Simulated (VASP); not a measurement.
# From one sheet to two: 1T-TiSe2 monolayer

What are the lattice, gap and band positions of 1T-TiSe2 monolayer, and what does a second sheet change?

Program: VASP 6.6.1. Level of theory: PBE with D3(BJ), no spin polarisation; plane waves and PAW (Ti, Se), in the first sound run; inputs show where later runs differ. Results are calculated unless marked as measured.

## Step 1: The structure

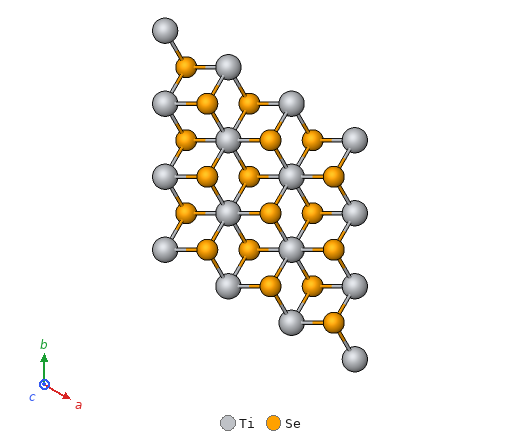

The cell as given, from above (titanium light grey, selenium orange). 3×3×1 cells are drawn. Some periodic images of atoms are drawn too.

The cell holds 3 atoms: 1 Ti and 2 Se. Cell: a = 3.540 Å, b = 3.540 Å, c = 22.000 Å, α = 90.0°, β = 90.0°, γ = 120.0°. Vacuum lies along c.

## Step 2: Relaxing the monolayer

The sheet's cell relaxes in its plane with the atoms, while the vacuum is kept.

Input file INCAR:

```
SYSTEM = TiSe2
PREC = Normal
ENCUT = 350
EDIFF = 1E-06
NELM = 120
ISMEAR = 0
SIGMA = 0.03
LREAL = .FALSE.
ALGO = Normal
GGA = PE
IVDW = 12
NBANDS = 14
LASPH = .TRUE.
LORBIT = 11
LWAVE = .FALSE.
LCHARG = .FALSE.
KPAR = 4
IBRION = 2
NSW = 50
ISIF = 3
EDIFFG = -0.015
POTIM = 0.4
IDIPOL = 3
LDIPOL = .TRUE.
DIPOL = 0.5 0.5 0.5
LATTICE_CONSTRAINTS = .TRUE. .TRUE. .FALSE.
```

Input file POSCAR:

```
TiSe2
1.0
    3.5400000000      0.0000000000      0.0000000000
   -1.7700000000      3.0657299294      0.0000000000
    0.0000000000      0.0000000000     22.0000000000
Ti Se
1 2
Direct
    0.0000000000      0.0000000000      0.5000000000
    0.3333333333      0.6666666667      0.4318181818
    0.6666666667      0.3333333333      0.5681818182
```

Input file KPOINTS:

```
Automatic mesh
0
Gamma
12 12 1
0 0 0
```

Potentials, in the order of the species: Ti and Se (PBE family, release 64).

Run with:

```sh
$ mpirun -np 4 vasp_std
```

The program printed:

```text
[banner, memory and clock lines left out]
running    4 mpi-ranks, on    1 nodes
 distrk:  each k-point on    1 cores,    4 groups
 distr:  one band on    1 cores,    1 groups

 POSCAR found type information on POSCAR TiSe
 POSCAR found :  2 types and       3 ions
 LDA part: xc-table for (Slater+PW92), standard interpolation
 POSCAR, INCAR and KPOINTS ok, starting setup
 FFT: planning ... GRIDC
 FFT: planning ... GRID_SOFT
 FFT: planning ... GRID
 WAVECAR not read
 entering main loop
       N       E                     dE             d eps       ncg     rms          rms(c)
DAV:   1     0.103108868001E+03    0.10311E+03   -0.40139E+03   532   0.593E+02
DAV:   2    -0.530700814792E+01   -0.10842E+03   -0.10069E+03   764   0.146E+02
DAV:   3    -0.207503537058E+02   -0.15443E+02   -0.15071E+02   698   0.641E+01
DAV:   4    -0.211673424016E+02   -0.41699E+00   -0.41671E+00   706   0.125E+01
DAV:   5    -0.211749777446E+02   -0.76353E-02   -0.76326E-02   730   0.156E+00    0.152E+01
DAV:   6    -0.193662754676E+02    0.18087E+01   -0.70285E+00   646   0.326E+01    0.885E+00
DAV:   7    -0.190779203072E+02    0.28836E+00   -0.98050E+00   638   0.438E+01    0.792E+00
DAV:   8    -0.180829828451E+02    0.99494E+00   -0.98785E-01   612   0.127E+01    0.158E+00
DAV:   9    -0.180402387713E+02    0.42744E-01   -0.70009E-02   756   0.296E+00    0.491E-01
DAV:  10    -0.180348786066E+02    0.53602E-02   -0.23344E-02   634   0.923E-01    0.187E-01
DAV:  11    -0.180341763470E+02    0.70226E-03   -0.12799E-03   670   0.467E-01    0.586E-02
DAV:  12    -0.180337458279E+02    0.43052E-03   -0.53952E-04   682   0.135E-01    0.605E-02
DAV:  13    -0.180337194727E+02    0.26355E-04   -0.21499E-04   628   0.121E-01    0.349E-02
DAV:  14    -0.180339058546E+02   -0.18638E-03   -0.17534E-04   592   0.895E-02    0.313E-02
DAV:  15    -0.180342940694E+02   -0.38821E-03   -0.78832E-05   574   0.128E-01    0.401E-02
DAV:  16    -0.180344116792E+02   -0.11761E-03   -0.46793E-05   672   0.106E-01    0.113E-02
DAV:  17    -0.180345368078E+02   -0.12513E-03   -0.97193E-06   622   0.206E-02    0.498E-03
DAV:  18    -0.180345814290E+02   -0.44621E-04   -0.29663E-06   652   0.132E-02    0.423E-03
DAV:  19    -0.180346135686E+02   -0.32140E-04   -0.14040E-06   540   0.104E-02    0.157E-03
DAV:  20    -0.180346189295E+02   -0.53609E-05   -0.22200E-07   520   0.234E-03    0.133E-03
DAV:  21    -0.180346208777E+02   -0.19482E-05   -0.88381E-08   470   0.277E-03    0.362E-04
DAV:  22    -0.180346222993E+02   -0.14216E-05   -0.53550E-08   422   0.767E-04    0.129E-04
DAV:  23    -0.180346224700E+02   -0.17077E-06   -0.11762E-08   476   0.419E-04
   1 F= -.18937086E+02 E0= -.18936818E+02  d E =-.189371E+02
 curvature:   0.00 expect dE= 0.000E+00 dE for cont linesearch  0.000E+00
 trial: gam= 0.00000 g(F)=  0.115E-01 g(S)=  0.252E-02 ort = 0.000E+00 (trialstep = 0.100E+01)
 search vector abs. value=  0.140E-01
 bond charge predicted
       N       E                     dE             d eps       ncg     rms          rms(c)
DAV:   1    -0.180441888422E+02   -0.95665E-02   -0.43564E-01   532   0.368E+00    0.291E-01
DAV:   2    -0.180437001655E+02    0.48868E-03   -0.19384E-02   598   0.114E+00    0.264E-01
DAV:   3    -0.180425762683E+02    0.11239E-02   -0.26171E-03   616   0.784E-01    0.133E-01
DAV:   4    -0.180421904748E+02    0.38579E-03   -0.43776E-04   616   0.175E-01    0.563E-02
DAV:   5    -0.180421170039E+02    0.73471E-04   -0.26293E-04   622   0.102E-01    0.411E-02
DAV:   6    -0.180421214796E+02   -0.44757E-05   -0.60652E-06   648   0.279E-02    0.255E-02
DAV:   7    -0.180421099217E+02    0.11558E-04   -0.17107E-05   622   0.423E-02    0.333E-03
DAV:   8    -0.180421100971E+02   -0.17540E-06   -0.17230E-06   500   0.995E-03
   2 F= -.18949301E+02 E0= -.18949040E+02  d E =-.122151E-01
[...]
3 F= -.18969298E+02 E0= -.18968934E+02  d E =-.322127E-01
[...]
4 F= -.18926628E+02 E0= -.18926403E+02  d E =0.104576E-01
[...]
5 F= -.18971658E+02 E0= -.18971436E+02  d E =-.345720E-01
[...]
6 F= -.18971667E+02 E0= -.18971445E+02  d E =-.345811E-01
[...]
7 F= -.18971525E+02 E0= -.18971304E+02  d E =0.141384E-03
 trial-energy change:    0.000141  1 .order    0.000147   -0.001289    0.001583
 step:   0.8191(harm=  0.8139)  dis= 0.00067  next Energy=   -18.971958 (dE=-0.292E-03)
 bond charge predicted
       N       E                     dE             d eps       ncg     rms          rms(c)
DAV:   1    -0.180429855254E+02   -0.57229E-02   -0.28245E-02   532   0.975E-01    0.208E-01
DAV:   2    -0.180427757440E+02    0.20978E-03   -0.30316E-03   712   0.776E-01    0.251E-01
DAV:   3    -0.180420247681E+02    0.75098E-03   -0.85603E-04   644   0.458E-01    0.890E-02
DAV:   4    -0.180419096338E+02    0.11513E-03   -0.28126E-04   628   0.103E-01    0.233E-02
DAV:   5    -0.180419098396E+02   -0.20588E-06   -0.55844E-06   616   0.202E-02
   8 F= -.18971961E+02 E0= -.18971739E+02  d E =-.293881E-03
 curvature:  -0.43 expect dE=-0.490E-05 dE for cont linesearch -0.116E-05
 trial: gam= 0.04727 g(F)=  0.640E-05 g(S)=  0.498E-05 ort =-0.450E-04 (trialstep = 0.161E+01)
 search vector abs. value=  0.881E-05
 reached required accuracy - stopping structural energy minimisation
```

The job ended after 36 s (4 MPI ranks of Intel Xeon Platinum 8488C (Sapphire Rapids), shared host; peak memory 0.75 GiB; 2.3 min of CPU time).

The logs omit lines about the potential files and the build; timing stands in the text.

OUTCAR, selected parts (step 2):

```text
ion  position               nearest neighbor table
   1  0.000  0.000  0.500-   2 2.54   3 2.54   3 2.54   2 2.54   3 2.54   2 2.54
   2  0.333  0.667  0.432-   1 2.54   1 2.54   1 2.54
   3  0.667  0.333  0.568-   1 2.54   1 2.54   1 2.54

  LATTYP: Found a hexagonal cell.
 ALAT       =     3.5400000000
 C/A-ratio  =     6.2146892655

 Subroutine GETGRP returns: Found 12 space group operations
 (whereof 12 operations were pure point group operations)

The static configuration has the point symmetry D_3d.

 Found     19 irreducible k-points:

   k-points           NKPTS =     19   k-points in BZ     NKDIM =     19   number of bands    NBANDS=     14

   dimension x,y,z NGX =    16 NGY =   16 NGZ =  108
   dimension x,y,z NGXF=    32 NGYF=   32 NGZF=  216

   ENCUT  =  350.0 eV  25.72 Ry    5.07 a.u.   5.40  5.40 33.56*2*pi/ulx,y,z

   NELECT =      16.0000    total number of electrons

 k-points in reciprocal lattice and weights: Automatic mesh
   0.00000000  0.00000000  0.00000000       0.007
   0.08333333 -0.00000000  0.00000000       0.042
   0.16666667 -0.00000000  0.00000000       0.042
   0.25000000  0.00000000  0.00000000       0.042
   0.33333333 -0.00000000  0.00000000       0.042
   0.41666667 -0.00000000  0.00000000       0.042
   0.50000000  0.00000000  0.00000000       0.021
   0.08333333  0.08333333  0.00000000       0.042
   0.16666667  0.08333333  0.00000000       0.083
[...]
0.33333333  0.25000000  0.00000000       0.083
   0.33333333  0.33333333  0.00000000       0.014

 Edisp (eV)   -0.93426

 dipolmoment           0.000000      0.000000      0.000000 electrons x Angstroem

 average (electrostatic) potential at core
       1 -33.2796       2 -60.8112       3 -60.8112

 E-fermi :  -2.8638

 k-point     1 :       0.0000    0.0000    0.0000
  band No.  band energies     occupation
    ...
      2     -15.7259      2.00000
      3      -7.4490      2.00000
      4      -4.8476      2.00000
      5      -4.8476      2.00000
      6      -4.3969      2.00000
      7      -2.3058      0.00000
      8      -2.3058      0.00000
      9      -2.1160      0.00000
     10      -2.1160      0.00000
     11      -2.0887      0.00000
    ...

 k-point     2 :       0.0833   -0.0000    0.0000
  band No.  band energies     occupation
    ...
      3      -7.3514      2.00000
      4      -5.2517      2.00000
      5      -4.8282      2.00000
      6      -4.0906      2.00000
      7      -3.0895      2.00000
      8      -2.7581      0.00000
      9      -2.2154      0.00000
     10      -1.7126      0.00000
     11      -1.6879      0.00000
     12       0.3532      0.00000
    ...

 k-point     3 :       0.1667   -0.0000    0.0000
  band No.  band energies     occupation
    ...
      4      -5.8222      2.00000
      5      -4.7935      2.00000
      6      -4.3415      2.00000
      7      -3.8455      2.00000
      8      -3.2344      2.00000
      9      -2.3400      0.00000
     10      -1.4374      0.00000
     11      -1.3870      0.00000
     12      -0.1841      0.00000
     13       0.5434      0.00000
    ...

 Edisp (eV)   -0.93005

  Total       0.01391     0.01391    -0.03271     0.00000    -0.00000     0.00000
  in kB       0.09763     0.09763    -0.22955     0.00000    -0.00000     0.00000
  external pressure =       -0.01 kB  Pullay stress =        0.00 kB

  energy-cutoff  :      350.00
  volume of cell :      228.32
      direct lattice vectors                 reciprocal lattice vectors
     3.461715788  0.000000000  0.000000000     0.288874091  0.166781534  0.000000000
    -1.730857894  2.997933813  0.000000000    -0.000000000  0.333563068  0.000000000
     0.000000000  0.000000000 22.000000000     0.000000000  0.000000000  0.045454545

 POSITION                                       TOTAL-FORCE (eV/Angst)
 -----------------------------------------------------------------------------------
      3.46172      0.00000     11.00000         0.000000      0.000000      0.000000
     -0.00000      1.99862      9.42527         0.000000     -0.000000      0.009103
      1.73086      0.99931     12.57473        -0.000000      0.000000     -0.009103
 -----------------------------------------------------------------------------------
    total drift:                                0.000000     -0.000000      0.000000

  FREE ENERGIE OF THE ION-ELECTRON SYSTEM (eV)
  ---------------------------------------------------
  free  energy   TOTEN  =       -18.9719606519 eV

  energy  without entropy=      -18.9715174267  energy(sigma->0) =      -18.97173904

 reached required accuracy - stopping structural energy minimisation

 vacuum level on the upper side and lower side of the slab         2.352         2.352

 total charge
# of ion       s       p       d       tot
------------------------------------------
    1        0.432   0.713   2.427   3.572
    2        1.477   2.349   0.034   3.860
    3        1.477   2.349   0.034   3.860
--------------------------------------------------
tot          3.385   5.411   2.496  11.292

[... 3 further parts left out ...]
```

CONTCAR:

```
TiSe2
   1.00000000000000
     3.4617157882873841    0.0000000000000000    0.0000000000000000
    -1.7308578941436921    2.9979338133414313    0.0000000000000000
     0.0000000000000000    0.0000000000000000   22.0000000000000000
  Ti              Se
     1     2
Direct
     1.0000000000000000    0.0000000000000000    0.5000000000000000
     0.3333333332999970    0.6666666667000030    0.4284213843063830
     0.6666666667000030    0.3333333332999970    0.5715786156936169
```

This run has no spin polarisation, although Ti can carry a moment. The data set Ti keeps the semicore shell frozen, which is cheaper and a little less accurate. The run keeps the 12 symmetry operations of its start, so it cannot find a distortion of lower symmetry.

Step by step:

```
step  energy less that of the first step (eV)  largest force (eV/Å)  pressure (GPa)  volume (Å³)
   1                                   0.0000                0.3855            0.12       238.76
   2                                  -0.0122                0.2847            0.08       236.84
   3                                  -0.0322                0.0710           -0.06       231.27
   4                                   0.0105                0.5321           -0.26       220.32
   5                                  -0.0346                0.0332           -0.10       229.31
   6                                  -0.0346                0.0437           -0.10       229.12
   7                                  -0.0344                0.0349            0.11       227.34
   8                                  -0.0349                0.0091            0.00       228.32
```

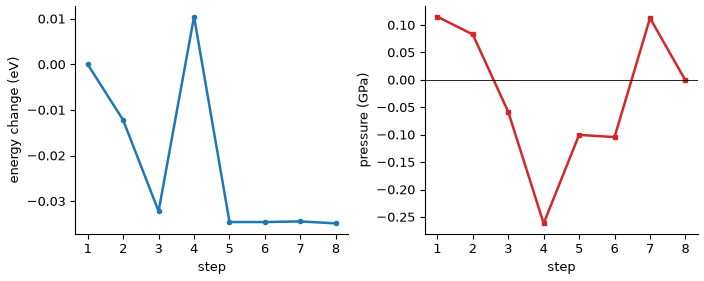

Energy and pressure along the relaxation.

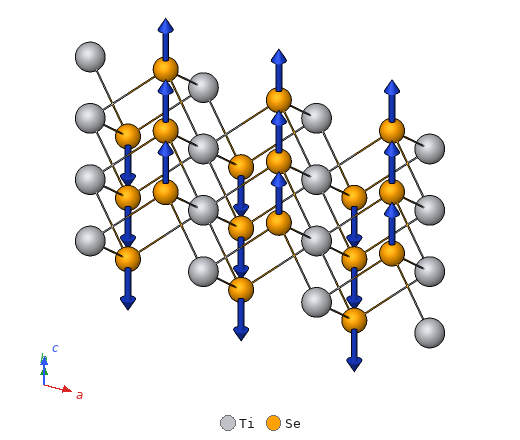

Displacements in the relaxation, exaggerated, measured against the changing cell; the longest in the cell stands for 0.07 Å. 3×3×1 cells are drawn. Some periodic images of atoms are drawn too.

```
cell as run  before  after  change
      a (Å)   3.540  3.462  -2.2 %
      b (Å)   3.540  3.462  -2.2 %
```

The atoms that moved most (Å, along periodic axes as changes of fractional coordinates times the final cell, across vacuum about the mean position):

```
atom     dx     dy      dz  length
 Se3  0.000  0.000   0.075   0.075
 Se2  0.000  0.000  -0.075   0.075
```

The relaxed structure:

```cif
data_structure
_symmetry_space_group_name_H-M 'P 1'
_symmetry_Int_Tables_number 1
_cell_length_a 3.4617
_cell_length_b 3.4617
_cell_length_c 22.0000
_cell_angle_alpha 90.000
_cell_angle_beta 90.000
_cell_angle_gamma 120.000
_cell_volume 228.32
loop_
_atom_site_label
_atom_site_type_symbol
_atom_site_fract_x
_atom_site_fract_y
_atom_site_fract_z
_atom_site_occupancy
Ti1 Ti 0.00000 0.00000 0.50000 1
Se2 Se 0.33333 0.66667 0.42842 1
Se3 Se 0.66667 0.33333 0.57158 1
```

Numbers from this step:

```
electronic cycles       : 87
electrons               : 16
free energy (TOTEN)     : -18.97 eV
energy at zero smearing : -18.97 eV
Fermi energy            : -2.864 eV
metallic                : yes
dipole moment           : 0, 0, 0 e·Å
```

The run ended after 8 ionic steps, 0.035 eV below its first step, once forces and stress met EDIFFG = -0.015.

## Step 3: A second relaxation

The plane waves were chosen for the start cell, so the relaxation is repeated from its end.

INCAR: that of step 2 with these lines changed.

```diff
@@ -18,3 +18,3 @@
 IBRION = 2
-NSW = 50
+NSW = 30
 ISIF = 3
```

Input file POSCAR:

```
TiSe2
1.0
    3.4617157883      0.0000000000      0.0000000000
   -1.7308578941      2.9979338133      0.0000000000
    0.0000000000      0.0000000000     22.0000000000
Ti Se
1 2
Direct
    0.0000000000      0.0000000000      0.5000000000
    0.3333333333      0.6666666667      0.4284213843
    0.6666666667      0.3333333333      0.5715786157
```

KPOINTS is that of step 2.

Run with:

```sh
$ mpirun -np 4 vasp_std
```

The program printed:

```text
[... set-up lines as in an earlier step ...]
 entering main loop
       N       E                     dE             d eps       ncg     rms          rms(c)
DAV:   1     0.103163601151E+03    0.10316E+03   -0.40155E+03   540   0.597E+02
DAV:   2    -0.563964413477E+01   -0.10880E+03   -0.10130E+03   754   0.151E+02
DAV:   3    -0.206223267256E+02   -0.14983E+02   -0.14556E+02   726   0.634E+01
DAV:   4    -0.210153556865E+02   -0.39303E+00   -0.39270E+00   670   0.122E+01
DAV:   5    -0.210224893867E+02   -0.71337E-02   -0.71330E-02   736   0.151E+00    0.152E+01
DAV:   6    -0.195323987932E+02    0.14901E+01   -0.67292E+00   650   0.328E+01    0.902E+00
DAV:   7    -0.190579953580E+02    0.47440E+00   -0.10046E+01   668   0.444E+01    0.787E+00
DAV:   8    -0.180866876360E+02    0.97131E+00   -0.98633E-01   638   0.124E+01    0.159E+00
DAV:   9    -0.180485127567E+02    0.38175E-01   -0.73686E-02   800   0.294E+00    0.448E-01
DAV:  10    -0.180431319995E+02    0.53808E-02   -0.18627E-02   640   0.108E+00    0.287E-01
DAV:  11    -0.180408851151E+02    0.22469E-02   -0.50331E-03   688   0.103E+00    0.156E-01
DAV:  12    -0.180404818868E+02    0.40323E-03   -0.59745E-04   676   0.321E-01    0.510E-02
DAV:  13    -0.180405479889E+02   -0.66102E-04   -0.81078E-04   688   0.337E-01    0.126E-01
DAV:  14    -0.180405485338E+02   -0.54483E-06   -0.32888E-04   550   0.310E-01    0.332E-02
DAV:  15    -0.180410558716E+02   -0.50734E-03   -0.15151E-04   580   0.693E-02    0.250E-02
DAV:  16    -0.180411416967E+02   -0.85825E-04   -0.14318E-05   634   0.436E-02    0.169E-02
DAV:  17    -0.180412918706E+02   -0.15017E-03   -0.10263E-05   686   0.369E-02    0.394E-03
DAV:  18    -0.180413281323E+02   -0.36262E-04   -0.29216E-06   674   0.123E-02    0.530E-03
DAV:  19    -0.180413593308E+02   -0.31198E-04   -0.91757E-07   512   0.542E-03    0.376E-03
DAV:  20    -0.180413672084E+02   -0.78776E-05   -0.37515E-07   504   0.626E-03    0.133E-03
DAV:  21    -0.180413719438E+02   -0.47354E-05   -0.20152E-07   472   0.232E-03    0.282E-04
DAV:  22    -0.180413730534E+02   -0.11097E-05   -0.45271E-08   452   0.116E-03    0.208E-04
DAV:  23    -0.180413734487E+02   -0.39530E-06   -0.14635E-08   464   0.401E-04
   1 F= -.18971424E+02 E0= -.18971203E+02  d E =-.189714E+02
 curvature:   0.00 expect dE= 0.000E+00 dE for cont linesearch  0.000E+00
 trial: gam= 0.00000 g(F)=  0.552E-05 g(S)=  0.119E-05 ort = 0.000E+00 (trialstep = 0.100E+01)
 search vector abs. value=  0.671E-05
 reached required accuracy - stopping structural energy minimisation
```

The job ended after 12 s (4 MPI ranks; peak memory 0.75 GiB; 35 s of CPU time).

From OUTCAR (step 3):

```text
  LATTYP: Found a hexagonal cell.
 ALAT       =     3.4617157883
 C/A-ratio  =     6.3552299915

The static configuration has the point symmetry D_3d.

 Found     19 irreducible k-points:

   ENCUT  =  350.0 eV  25.72 Ry    5.07 a.u.   5.28  5.28 33.56*2*pi/ulx,y,z

   NELECT =      16.0000    total number of electrons

 E-fermi :  -2.8642

 k-point     1 :       0.0000    0.0000    0.0000
  band No.  band energies     occupation
    ...
      2     -15.7268      2.00000
      3      -7.4498      2.00000
      4      -4.8481      2.00000
      5      -4.8481      2.00000
      6      -4.3978      2.00000
      7      -2.3058      0.00000
      8      -2.3058      0.00000
      9      -2.1173      0.00000
     10      -2.1173      0.00000
     11      -2.0889      0.00000
    ...

 k-point     2 :       0.0833    0.0000    0.0000
  band No.  band energies     occupation
    ...
      3      -7.3523      2.00000
      4      -5.2524      2.00000
      5      -4.8288      2.00000
      6      -4.0915      2.00000
      7      -3.0904      2.00000
      8      -2.7588      0.00000
      9      -2.2156      0.00000
     10      -1.7133      0.00000
     11      -1.6884      0.00000
     12       0.3526      0.00000
    ...

 Edisp (eV)   -0.93005

  Total       0.00680     0.00680    -0.03959     0.00000     0.00000     0.00000
  in kB       0.04775     0.04775    -0.27780     0.00000     0.00000     0.00000
  external pressure =       -0.06 kB  Pullay stress =        0.00 kB

  energy-cutoff  :      350.00
  volume of cell :      228.32
      direct lattice vectors                 reciprocal lattice vectors
     3.461715788  0.000000000  0.000000000     0.288874091  0.166781534  0.000000000
    -1.730857894  2.997933813  0.000000000     0.000000000  0.333563068  0.000000000
     0.000000000  0.000000000 22.000000000     0.000000000  0.000000000  0.045454545

 POSITION                                       TOTAL-FORCE (eV/Angst)
 -----------------------------------------------------------------------------------
      0.00000      0.00000     11.00000        -0.000000      0.000000      0.000000
     -0.00000      1.99862      9.42527         0.000000      0.000000      0.008457
      1.73086      0.99931     12.57473        -0.000000      0.000000     -0.008457
 -----------------------------------------------------------------------------------
    total drift:                                0.000000      0.000000      0.000000

  FREE ENERGIE OF THE ION-ELECTRON SYSTEM (eV)
  ---------------------------------------------------
  free  energy   TOTEN  =       -18.9714242610 eV

  energy  without entropy=      -18.9709810361  energy(sigma->0) =      -18.97120265

 vacuum level on the upper side and lower side of the slab         2.305         2.305

 total charge
# of ion       s       p       d       tot
------------------------------------------
    1        0.432   0.713   2.426   3.571
    2        1.477   2.349   0.034   3.860
    3        1.477   2.349   0.034   3.860
--------------------------------------------------
tot          3.385   5.411   2.495  11.291

[... 5 parts as in an earlier step ...]

[... 7 further parts left out ...]
```

Little changed from the start: no atom moved by 0.005 Å and no cell edge by 0.1 %.

This step gave:

```
electronic cycles : 23
```

The start already met the threshold, so nothing moved.

[end of part 1 of 5]

[Lines on the potential files, build, host, timing and source positions are cut from VASP's logs without a mark.]

[Logs are printed without paths, hosts, clocks, repeated set-up lines and the standing remarks that a program may print on its own settings, such as how far it seeks lower states.]

[Hosts, paths, dates, database ids (printed as entryN), source tags and the programs' standing remarks are cut or masked in the printed files.]

[Runs that stopped without an error message from VASP are left out.]

[In band tables of VASP the shares of atoms and orbitals are scaled to a sum of 1 inside the atoms' spheres.]
